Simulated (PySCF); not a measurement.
Geometry relaxation, with input and output: C₃H₇NO₂

The run: geometry relaxation of C₃H₇NO₂. Method and program: PBE0-D3(BJ)/def2-SVP geometry optimisation, gas phase (PySCF 2.14.0).

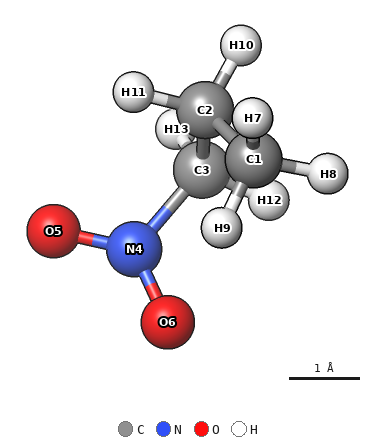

Fig. 1: The structure as given in the input (ball-and-stick view, seen at a tilt; atoms are numbered from 1 in the order of the input).

Input file:
```
{"job": {"xc": "PBE0", "basis": "def2-SVP", "d3": "d3bj", "grid": 1, "shake": 0.01, "kind": "geom"}, "charge": 0, "multiplicity": 1}
C     -1.418140     0.436510     0.189920
C     -0.508480    -0.737150     0.052610
C      0.796780    -0.360090    -0.638470
N      1.638490     0.476900     0.289400
O      2.248220    -0.107970     1.124120
O      1.524770     1.677590     0.166270
H     -2.324920     0.175070     0.730710
H     -1.718740     0.830430    -0.801000
H     -0.962180     1.284570     0.739790
H     -0.986510    -1.515230    -0.527040
H     -0.288780    -1.152110     1.048300
H      0.635220     0.219990    -1.529860
H      1.370060    -1.245400    -0.855070
```

The first line tells a small driver script what to run in PySCF; the rest is the geometry in Å.

Run on 1 CPU thread, shared host.

Launch command:
```bash
OMP_NUM_THREADS=1 python <driver script> task.json out
```

What the program printed:
```
step   0  E = -323.04848621  max force = 0.032442
step   1  E = -323.05202192  max force = 0.008297
step   2  E = -323.05219392  max force = 0.005182
step   3  E = -323.05226328  max force = 0.003171
step   4  E = -323.05231451  max force = 0.004841
step   5  E = -323.05238163  max force = 0.002522
step   6  E = -323.05244224  max force = 0.001721
step   7  E = -323.05251013  max force = 0.000429
step   8  E = -323.05253868  max force = 0.000668
step   9  E = -323.05258744  max force = 0.002434
step  10  E = -323.05253324  max force = 0.005192
step  11  E = -323.05270825  max force = 0.003990
step  12  E = -323.05281954  max force = 0.002229
step  13  E = -323.05292999  max force = 0.000631
step  14  E = -323.05294982  max force = 0.000821
step  15  E = -323.05297551  max force = 0.000556
step  16  E = -323.05298230  max force = 0.000258
optimisation converged
```

Trajectory as extended XYZ (Å, eV, eV/Å), 8 of the 17 frames kept, from step=0 to step=16:
```
13
Properties=species:S:1:pos:R:3:forces:R:3 step=0 energy=-8790.59706
C    -1.4181    0.4365    0.1899   -0.4392   1.1042  -0.1005
C    -0.5085   -0.7371    0.0526    0.7161   0.4823   0.3329
C     0.7968   -0.3601   -0.6385   -0.0033  -0.2220   0.8354
N     1.6385    0.4769    0.2894   -1.6682   0.4533  -1.2958
O     2.2482   -0.1080    1.1241    1.0521  -0.5339   1.1277
O     1.5248    1.6776    0.1663    0.3740   0.0317   0.1018
H    -2.3249    0.1751    0.7307   -0.4155  -0.1377   0.1617
H    -1.7187    0.8304   -0.8010    0.0227  -0.0654   0.1849
H    -0.9622    1.2846    0.7398    0.0146  -0.2718  -0.1428
H    -0.9865   -1.5152   -0.5270   -0.2173  -0.5547  -0.3747
H    -0.2888   -1.1521    1.0483    0.1562  -0.1825  -0.0591
H     0.6352    0.2200   -1.5299   -0.1240   0.4475  -0.6092
H     1.3701   -1.2454   -0.8551    0.5320  -0.5510  -0.1622
13
Properties=species:S:1:pos:R:3:forces:R:3 step=2 energy=-8790.69795
C    -1.4113    0.4701    0.2662    0.0227  -0.0179   0.0288
C    -0.5060   -0.7239    0.0120   -0.0134  -0.0199   0.0494
C     0.8095   -0.3687   -0.6594    0.0529  -0.0078  -0.1125
N     1.6355    0.4731    0.2558   -0.0908  -0.1346   0.2665
O     2.1673   -0.0991    1.1825   -0.0222   0.1227  -0.1579
O     1.6602    1.6634    0.0496    0.0833   0.0540  -0.0440
H    -2.3628    0.1475    0.7129   -0.0061   0.0046   0.0030
H    -1.6393    1.0069   -0.6675   -0.0136   0.0031  -0.0060
H    -0.9473    1.1907    0.9570   -0.0044   0.0004  -0.0153
H    -1.0082   -1.4640   -0.6324   -0.0092   0.0320  -0.0182
H    -0.2758   -1.2445    0.9560    0.0017  -0.0144  -0.0142
H     0.6687    0.2220   -1.5740   -0.0129  -0.0195   0.0105
H     1.4065   -1.2654   -0.8691    0.0119  -0.0028   0.0099
13
Properties=species:S:1:pos:R:3:forces:R:3 step=5 energy=-8790.70306
C    -1.4050    0.4542    0.2897   -0.0015   0.0132  -0.0410
C    -0.5041   -0.7366    0.0065    0.0336  -0.0041  -0.0128
C     0.8120   -0.3717   -0.6645   -0.0155   0.0356  -0.0132
N     1.6199    0.5038    0.2410   -0.1227   0.1297  -0.0519
O     2.1119   -0.0265    1.2073    0.0769  -0.0899   0.1176
O     1.6840    1.6822   -0.0270    0.0006  -0.0763  -0.0534
H    -2.3517    0.1293    0.7452    0.0106  -0.0095   0.0045
H    -1.6479    1.0055   -0.6334    0.0103  -0.0242   0.0249
H    -0.9313    1.1655    0.9818    0.0122   0.0256   0.0264
H    -1.0162   -1.4550   -0.6548    0.0237   0.0060  -0.0002
H    -0.2703   -1.2796    0.9362   -0.0128  -0.0059   0.0056
H     0.6691    0.2002   -1.5902   -0.0041  -0.0257   0.0045
H     1.4268   -1.2633   -0.8481   -0.0112   0.0255  -0.0112
13
Properties=species:S:1:pos:R:3:forces:R:3 step=7 energy=-8790.70656
C    -1.3909    0.4362    0.3251   -0.0017  -0.0032   0.0037
C    -0.4968   -0.7505    0.0060   -0.0136  -0.0106  -0.0038
C     0.8052   -0.3690   -0.6755    0.0168  -0.0019   0.0112
N     1.5964    0.5396    0.2101    0.0106   0.0055  -0.0106
O     2.0423    0.0544    1.2243   -0.0133   0.0044  -0.0008
O     1.7058    1.6946   -0.1297    0.0087  -0.0024   0.0014
H    -2.3264    0.1026    0.7967   -0.0039   0.0023   0.0008
H    -1.6529    0.9992   -0.5841   -0.0023   0.0064  -0.0018
H    -0.9031    1.1374    1.0201   -0.0031  -0.0098  -0.0014
H    -1.0159   -1.4526   -0.6670   -0.0026  -0.0052   0.0139
H    -0.2554   -1.3134    0.9217    0.0065   0.0087   0.0016
H     0.6490    0.1787   -1.6130   -0.0024   0.0032   0.0079
H     1.4400   -1.2492   -0.8448    0.0003   0.0026  -0.0221
13
Properties=species:S:1:pos:R:3:forces:R:3 step=9 energy=-8790.70866
C    -1.3773    0.3928    0.3935   -0.0044  -0.0040   0.0141
C    -0.4794   -0.7735    0.0141   -0.0077   0.0073  -0.0077
C     0.7903   -0.3531   -0.7032   -0.0326  -0.0185  -0.0011
N     1.5690    0.6044    0.1413    0.0389  -0.0867   0.1252
O     1.9088    0.2076    1.2341   -0.0198   0.0520  -0.0970
O     1.7871    1.7024   -0.3109    0.0244   0.0333  -0.0235
H    -2.2863    0.0366    0.8991   -0.0075  -0.0017  -0.0106
H    -1.6868    0.9719   -0.4903    0.0001   0.0043  -0.0058
H    -0.8691    1.0823    1.0860   -0.0054  -0.0114  -0.0033
H    -1.0135   -1.4656   -0.6569    0.0034  -0.0227   0.0065
H    -0.1995   -1.3518    0.9081    0.0094   0.0174   0.0112
H     0.5973    0.1641   -1.6503   -0.0076   0.0340   0.0003
H     1.4565   -1.2100   -0.8749    0.0087  -0.0032  -0.0085
13
Properties=species:S:1:pos:R:3:forces:R:3 step=11 energy=-8790.71195
C    -1.3851    0.3577    0.4427    0.0114  -0.0094   0.0061
C    -0.4656   -0.7819    0.0336    0.0337   0.0237  -0.0036
C     0.7707   -0.3293   -0.7221   -0.0862  -0.0314  -0.0190
N     1.5738    0.6418    0.0845    0.0329  -0.1219   0.2052
O     1.8582    0.3048    1.2135   -0.0276   0.0569  -0.1441
O     1.8841    1.6830   -0.4404    0.0225   0.0567  -0.0343
H    -2.2728   -0.0256    0.9664   -0.0032  -0.0054  -0.0143
H    -1.7308    0.9359   -0.4284    0.0036   0.0034  -0.0039
H    -0.8770    1.0504    1.1312    0.0011   0.0090  -0.0019
H    -1.0013   -1.4881   -0.6210    0.0114  -0.0258  -0.0074
H    -0.1451   -1.3522    0.9186    0.0117   0.0154   0.0135
H     0.5388    0.1819   -1.6639   -0.0158   0.0422   0.0006
H     1.4492   -1.1704   -0.9249    0.0044  -0.0134   0.0032
13
Properties=species:S:1:pos:R:3:forces:R:3 step=14 energy=-8790.71852
C    -1.4034    0.2883    0.5456   -0.0037  -0.0030  -0.0022
C    -0.4235   -0.7852    0.1010   -0.0068   0.0009   0.0026
C     0.6946   -0.2643   -0.7727    0.0286  -0.0090  -0.0212
N     1.6084    0.6787   -0.0440    0.0422  -0.0272  -0.0201
O     1.8423    0.4380    1.1174   -0.0212   0.0161   0.0323
O     2.0818    1.5867   -0.6846   -0.0310  -0.0069   0.0061
H    -2.2345   -0.1502    1.1167    0.0086   0.0021   0.0106
H    -1.8357    0.8220   -0.3159   -0.0011  -0.0010   0.0032
H    -0.9122    1.0291    1.1946    0.0041   0.0090  -0.0060
H    -0.9448   -1.5658   -0.4774   -0.0021   0.0068  -0.0050
H     0.0228   -1.2846    0.9742   -0.0052  -0.0039   0.0012
H     0.3443    0.2909   -1.6520   -0.0058   0.0058   0.0015
H     1.3568   -1.0755   -1.1132   -0.0067   0.0103  -0.0029
13
Properties=species:S:1:pos:R:3:forces:R:3 step=16 energy=-8790.71941
C    -1.3927    0.2837    0.5606   -0.0029   0.0032   0.0017
C    -0.4216   -0.7908    0.0991    0.0032   0.0054   0.0002
C     0.6918   -0.2672   -0.7795    0.0043  -0.0001   0.0132
N     1.5979    0.6881   -0.0563   -0.0017   0.0000  -0.0013
O     1.7921    0.4912    1.1209    0.0014  -0.0030  -0.0024
O     2.0981    1.5676   -0.7154    0.0025   0.0009  -0.0018
H    -2.2115   -0.1541    1.1496    0.0011   0.0010   0.0034
H    -1.8418    0.8168   -0.2925   -0.0039  -0.0045  -0.0007
H    -0.8880    1.0248    1.1988    0.0006   0.0007  -0.0055
H    -0.9517   -1.5642   -0.4810    0.0039   0.0015  -0.0041
H     0.0288   -1.2979    0.9656   -0.0063  -0.0056   0.0015
H     0.3360    0.2833   -1.6599   -0.0012  -0.0007   0.0010
H     1.3596   -1.0733   -1.1201   -0.0010   0.0012  -0.0051
```

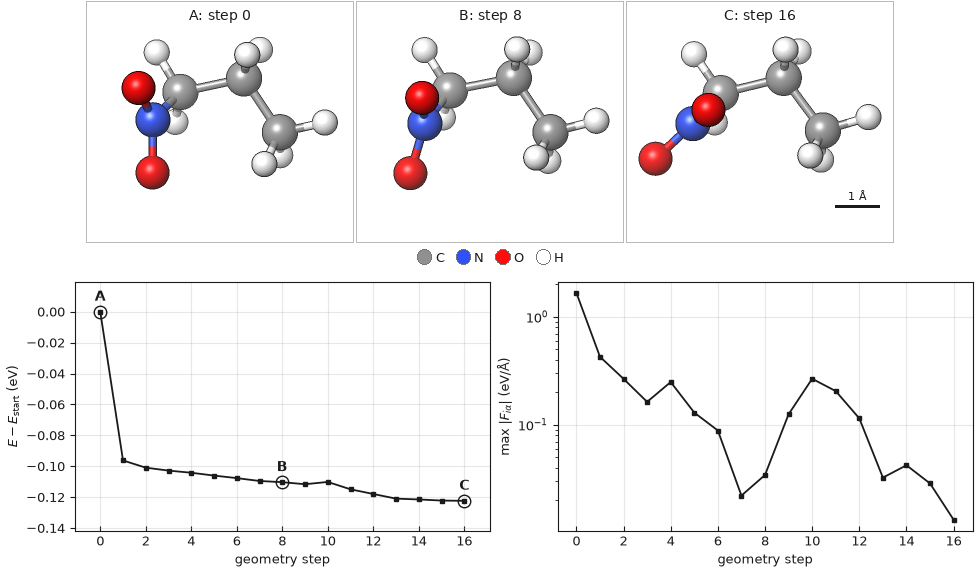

Fig. 2: Frames of the relaxation (ball-and-stick view, seen at a tilt) above the curves, on which the letters mark them (steps are counted from 0).

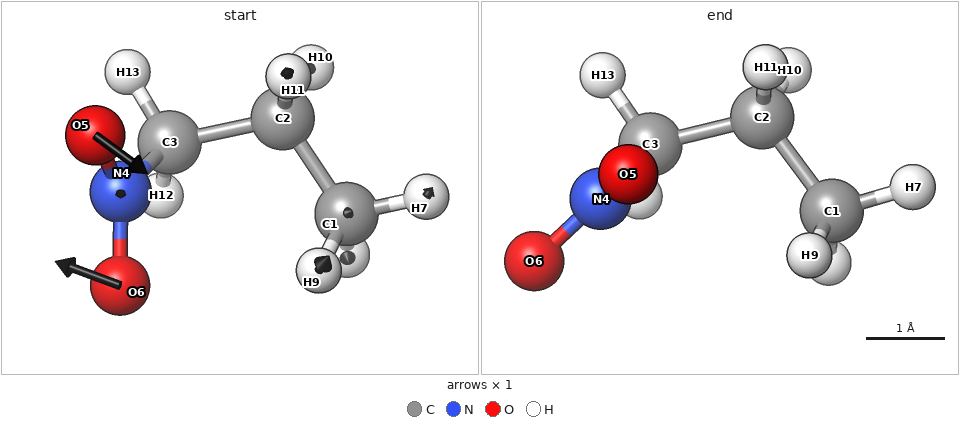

Fig. 3: Before (left) and after (right) the relaxation, at one scale (ball-and-stick view, seen at a tilt). The black arrows give the displacements, at true length. The energy falls by 0.122 eV in 16 geometry steps. Largest force component: 1.7 eV/Å at the start, 0.013 eV/Å at the end. The atom that moves furthest after the best rigid fit is O6 (0.96 Å). By element the largest moves are O 0.96 Å, H 0.33 Å, C 0.12 Å, N 0.10 Å. Distances before and after: C1–C2 1.491 → 1.520 Å, N4–O5 1.188 → 1.209 Å, C2–H10 1.082 → 1.103 Å, C2–C3 1.524 → 1.512 Å. Among the angles that change: C2–C3–N4 109.7° → 112.6°, H12–C3–H13 110.9° → 108.4°, C2–C1–H9 113.4° → 111.0°. (Atoms are counted from 1 in the order of the input.)

Key numbers:

- outcome: converged
- total energy: −323.052982 hartree
- dipole moment: 3.56 D
- point group: C1
- wall time: 71 s
- peak memory: 0.53 GiB

Hardware: one thread of AMD EPYC 7B13. The machine was shared with other jobs.
